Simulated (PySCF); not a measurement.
Geometry relaxation of C$_{2}$H$_{6}$OSSi

The run: geometry relaxation of C$_{2}$H$_{6}$OSSi. Method and program: PBE0-D3(BJ)/def2-SVP geometry optimisation, gas phase (PySCF 2.14.0).

It belongs to a series of runs on one base structure; here: H on C replaced by OSiH3.

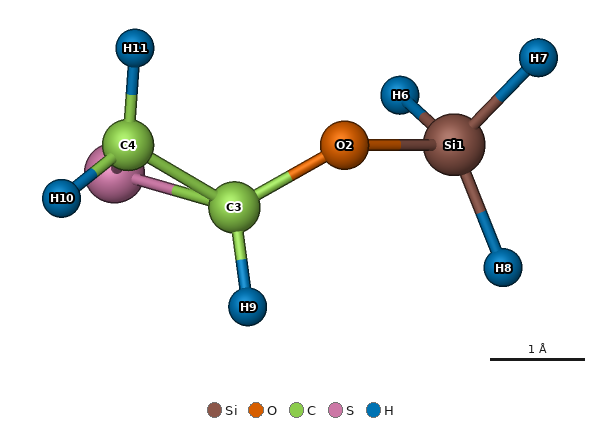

The input geometry (ball-and-stick view, seen at a tilt; atoms are numbered from 1 in the order of the input). Bond lengths as drawn: C–C 1.43 Å, C–H 1.09 to 1.11 Å, C–O 1.36 Å, C–S 1.80 to 1.81 Å, H–Si 1.43 to 1.48 Å and O–Si 1.66 Å.

The input:
```
{"job": {"xc": "PBE0", "basis": "def2-SVP", "d3": "d3bj", "grid": 1, "shake": 0.01, "kind": "geom"}, "charge": 0, "multiplicity": 1}
Si     1.945280     0.416840    -0.012970
O      0.369960     0.248990     0.476210
C     -0.619520    -0.554220     0.005110
C     -1.951750    -0.035090    -0.065440
S     -1.225320    -0.313200    -1.684080
H      1.955110     0.901820    -1.407160
H      2.321760     1.436560     0.966150
H      2.654790    -0.825540     0.091240
H     -0.454400    -1.600410     0.265580
H     -2.809410    -0.701110     0.187560
H     -2.148400     0.999520     0.202060
```

The first line tells a small driver script what to run in PySCF; the rest is the geometry in Å.

Run on 1 CPU thread, shared host.

Launched with:
```bash
OMP_NUM_THREADS=1 python <driver script> task.json out
```

What the program printed:
```
step   0  E = -841.95732735  max force = 0.043243
step   1  E = -841.96409004  max force = 0.007133
step   2  E = -841.96440130  max force = 0.002159
step   3  E = -841.96446820  max force = 0.001222
step   4  E = -841.96449187  max force = 0.000947
step   5  E = -841.96450147  max force = 0.000584
step   6  E = -841.96450598  max force = 0.000492
step   7  E = -841.96450905  max force = 0.000414
optimisation converged
```

Trajectory as extended XYZ (Å, eV, eV/Å), 8 frames, from step=0 to step=7:
```
11
Properties=species:S:1:pos:R:3:forces:R:3 step=0 energy=-22910.82585
Si    1.9453    0.4168   -0.0130   -0.8359   0.9109  -0.1254
O     0.3700    0.2490    0.4762   -0.7056   0.0707   0.3872
C    -0.6195   -0.5542    0.0051    1.5830  -0.3822   0.1993
C    -1.9518   -0.0351   -0.0654   -2.2236  -0.2420   0.2560
S    -1.2253   -0.3132   -1.6841    0.0318  -0.0171  -0.7909
H     1.9551    0.9018   -1.4072    0.2030   0.1071  -0.2924
H     2.3218    1.4366    0.9661    0.6758   0.2947   0.1453
H     2.6548   -0.8255    0.0912    0.7183  -0.9983   0.1283
H    -0.4544   -1.6004    0.2656   -0.1995  -0.3650   0.0519
H    -2.8094   -0.7011    0.1876    0.5161   0.2818  -0.0933
H    -2.1484    0.9995    0.2021    0.2367   0.3393   0.1339
11
Properties=species:S:1:pos:R:3:forces:R:3 step=1 energy=-22911.00987
Si    2.0381    0.1676   -0.3580    0.1020  -0.2759   0.0011
O     0.4532   -0.0468    0.1578    0.1466   0.1684   0.0763
C    -0.4697   -0.8961   -0.3748   -0.3492   0.0987  -0.0639
C    -1.8624   -0.4034   -0.4670    0.3668  -0.0828  -0.0596
S    -1.0715   -0.6415   -2.0869    0.0340   0.0174   0.0770
H     2.0747    0.6403   -1.7699   -0.0182   0.0009  -0.0183
H     2.6545    1.1661    0.5535   -0.1028   0.0427   0.0201
H     2.7960   -1.1256   -0.2363   -0.0974   0.1039  -0.0549
H    -0.3199   -1.9542   -0.1229    0.0627  -0.0388  -0.0014
H    -2.6771   -1.0884   -0.2258   -0.1233  -0.0594   0.0128
H    -2.0125    0.6379   -0.1673   -0.0211   0.0250   0.0107
11
Properties=species:S:1:pos:R:3:forces:R:3 step=2 energy=-22911.01834
Si    2.0354    0.1570   -0.3606    0.0642  -0.0537  -0.0157
O     0.4564   -0.0337    0.1734   -0.0257   0.1013   0.1071
C    -0.4655   -0.8840   -0.3619   -0.1008  -0.0466  -0.0572
C    -1.8561   -0.4049   -0.4679    0.1110  -0.0448   0.0074
S    -1.0440   -0.6237   -2.0783   -0.0073   0.0066  -0.0204
H     2.0554    0.6243   -1.7756    0.0049  -0.0076  -0.0040
H     2.6410    1.1658    0.5467   -0.0208   0.0156  -0.0012
H     2.7782   -1.1371   -0.2455   -0.0238   0.0091  -0.0248
H    -0.3017   -1.9435   -0.1189    0.0121  -0.0028   0.0056
H    -2.6749   -1.0980   -0.2451    0.0039   0.0223  -0.0010
H    -2.0207    0.6339   -0.1639   -0.0176   0.0007   0.0043
11
Properties=species:S:1:pos:R:3:forces:R:3 step=3 energy=-22911.02016
Si    2.0318    0.1536   -0.3593    0.0291   0.0154  -0.0223
O     0.4538   -0.0223    0.1848   -0.0540   0.0488   0.0628
C    -0.4621   -0.8775   -0.3576    0.0186  -0.0580  -0.0217
C    -1.8512   -0.4070   -0.4694   -0.0066   0.0052   0.0086
S    -1.0315   -0.6139   -2.0772   -0.0063   0.0010  -0.0226
H     2.0465    0.6138   -1.7770    0.0069  -0.0026   0.0013
H     2.6402    1.1664    0.5416    0.0073  -0.0019  -0.0050
H     2.7608   -1.1461   -0.2496    0.0057  -0.0185  -0.0019
H    -0.2905   -1.9368   -0.1175    0.0000   0.0063  -0.0002
H    -2.6686   -1.1038   -0.2543    0.0041   0.0085   0.0006
H    -2.0258    0.6295   -0.1622   -0.0047  -0.0042   0.0004
11
Properties=species:S:1:pos:R:3:forces:R:3 step=4 energy=-22911.02080
Si    2.0294    0.1529   -0.3580    0.0065   0.0133  -0.0149
O     0.4501   -0.0112    0.1917   -0.0370   0.0192   0.0123
C    -0.4596   -0.8719   -0.3558    0.0487  -0.0305  -0.0009
C    -1.8501   -0.4092   -0.4705   -0.0401   0.0125   0.0037
S    -1.0257   -0.6078   -2.0773   -0.0025  -0.0008  -0.0047
H     2.0449    0.6077   -1.7775    0.0012   0.0018   0.0031
H     2.6473    1.1647    0.5375    0.0102  -0.0063  -0.0010
H     2.7464   -1.1538   -0.2496    0.0069  -0.0121   0.0066
H    -0.2814   -1.9304   -0.1170   -0.0032   0.0028  -0.0029
H    -2.6649   -1.1102   -0.2594    0.0062   0.0013   0.0000
H    -2.0327    0.6253   -0.1615    0.0031  -0.0013  -0.0012
11
Properties=species:S:1:pos:R:3:forces:R:3 step=5 energy=-22911.02107
Si    2.0282    0.1529   -0.3576   -0.0018  -0.0020  -0.0016
O     0.4469   -0.0014    0.1934   -0.0124   0.0063  -0.0172
C    -0.4579   -0.8674   -0.3557    0.0300  -0.0048   0.0083
C    -1.8508   -0.4110   -0.4712   -0.0255   0.0065  -0.0001
S    -1.0246   -0.6057   -2.0778   -0.0001  -0.0006   0.0069
H     2.0470    0.6054   -1.7776   -0.0023   0.0032   0.0020
H     2.6553    1.1609    0.5358    0.0051  -0.0042   0.0016
H     2.7351   -1.1598   -0.2476    0.0016  -0.0015   0.0049
H    -0.2749   -1.9249   -0.1167   -0.0021  -0.0008  -0.0030
H    -2.6623   -1.1156   -0.2604    0.0025  -0.0030  -0.0004
H    -2.0385    0.6226   -0.1620    0.0050   0.0009  -0.0015
11
Properties=species:S:1:pos:R:3:forces:R:3 step=6 energy=-22911.02119
Si    2.0281    0.1529   -0.3578   -0.0043  -0.0102   0.0086
O     0.4448    0.0066    0.1913    0.0035   0.0021  -0.0253
C    -0.4570   -0.8637   -0.3563    0.0054   0.0070   0.0109
C    -1.8521   -0.4121   -0.4714   -0.0035  -0.0005  -0.0007
S    -1.0263   -0.6063   -2.0782    0.0004  -0.0001   0.0076
H     2.0511    0.6055   -1.7775   -0.0021   0.0025   0.0002
H     2.6617    1.1562    0.5363    0.0000  -0.0011   0.0017
H     2.7269   -1.1645   -0.2457   -0.0021   0.0037   0.0003
H    -0.2705   -1.9202   -0.1161    0.0001  -0.0022  -0.0019
H    -2.6607   -1.1195   -0.2587   -0.0003  -0.0026  -0.0003
H    -2.0426    0.6213   -0.1634    0.0028   0.0013  -0.0011
11
Properties=species:S:1:pos:R:3:forces:R:3 step=7 energy=-22911.02127
Si    2.0288    0.1525   -0.3584   -0.0043  -0.0101   0.0135
O     0.4431    0.0152    0.1863    0.0115   0.0002  -0.0213
C    -0.4565   -0.8597   -0.3572   -0.0148   0.0088   0.0107
C    -1.8538   -0.4130   -0.4710    0.0150  -0.0050   0.0004
S    -1.0298   -0.6092   -2.0785    0.0003   0.0004   0.0022
H     2.0577    0.6068   -1.7774   -0.0002   0.0007  -0.0013
H     2.6677    1.1501    0.5383   -0.0032   0.0016   0.0005
H     2.7186   -1.1696   -0.2447   -0.0035   0.0040  -0.0039
H    -0.2665   -1.9151   -0.1144    0.0019  -0.0013  -0.0006
H    -2.6593   -1.1228   -0.2548   -0.0021  -0.0003   0.0002
H    -2.0465    0.6207   -0.1657   -0.0007   0.0009  -0.0004
```

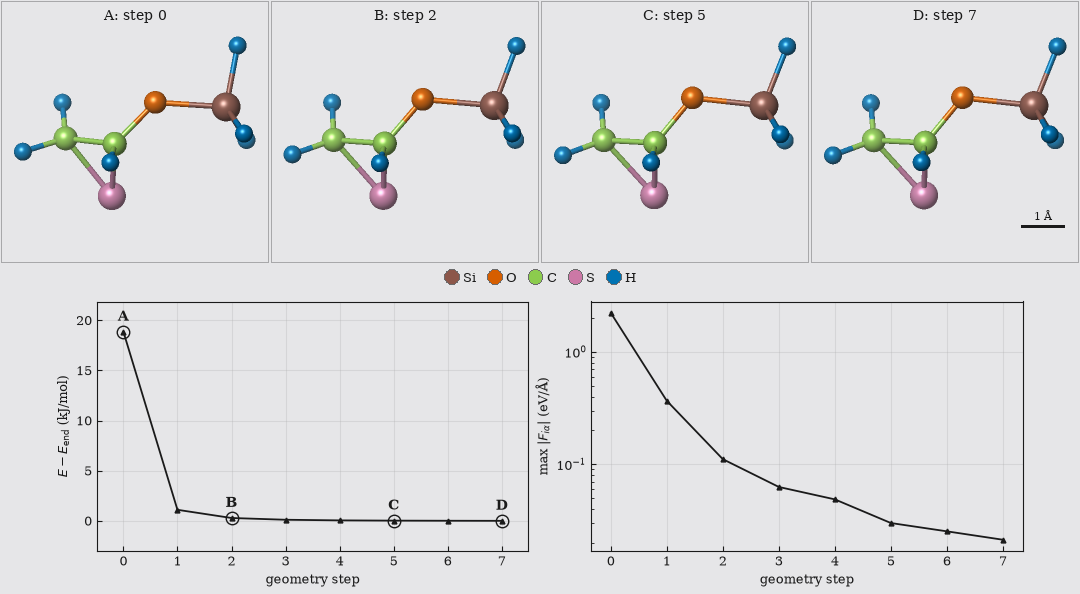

Frames of the relaxation (ball-and-stick view, seen at a tilt) above the curves, on which the letters mark them (steps are counted from 0).

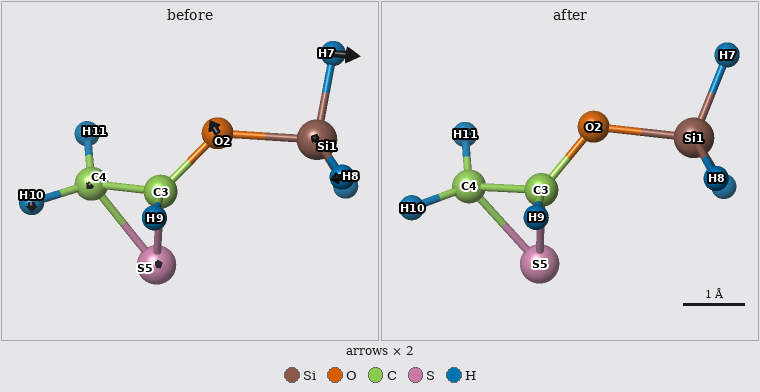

Before (left) and after (right) the relaxation, at one scale (ball-and-stick view, seen at a tilt). The black arrows give the displacements, magnified 2 times. The atom that moves furthest after the best rigid fit is H7 (0.23 Å). Largest moves by element: H 0.23 Å, O 0.13 Å, Si 0.07 Å, C 0.06 Å, S 0.06 Å. Among the contacts that change: Si1–H8 1.434 → 1.496 Å, C3–C4 1.432 → 1.471 Å, Si1–O2 1.658 → 1.682 Å, Si1–H7 1.463 → 1.486 Å. Among the angles that change: O2–Si1–H7 96.8° → 105.3°, Si1–O2–C3 130.5° → 122.9°, H7–Si1–H8 115.3° → 110.4°. Over 7 geometry steps the energy falls by 18.9 kJ/mol. Largest force component: 2.2 eV/Å at the start, 0.021 eV/Å at the end. (Atoms are counted from 1 in the order of the input.)

Key numbers:

- outcome: converged
- total energy: −841.964509 hartree
- dipole moment: 1.22 D
- point group: C1
- wall time: 29 s
- peak memory: 0.45 GiB

Hardware: one thread of Arm Neoverse V2. The machine was shared with other jobs.
